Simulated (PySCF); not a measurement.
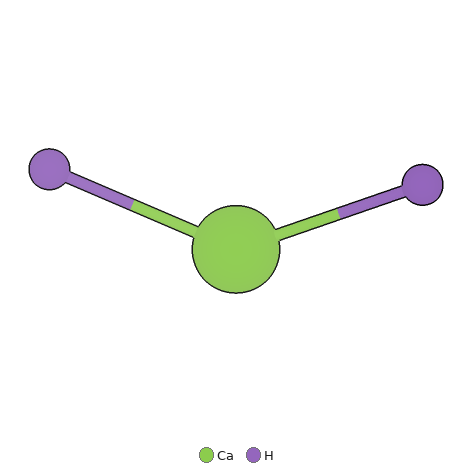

Computed geometry: BP86/def2-TZVP optimisation. Level of theory: RKS-based BP86, Ca def2-TZVP, H def2-TZVP; non-relativistic; density fitting (PySCF 2.14.0).

Computed properties:

The species is CaH₂.
- dipole moment: 4.66 D
- HOMO energy (Kohn–Sham orbital): −4.81 eV
- LUMO energy (Kohn–Sham orbital): −2.20 eV
- HOMO–LUMO gap: 2.61 eV
- mean static polarisability: 49.6 bohr³

Timing: the PySCF run behind this (3 atoms in its input) took 2.4 s (wall time) on 4 threads (processor not recorded).
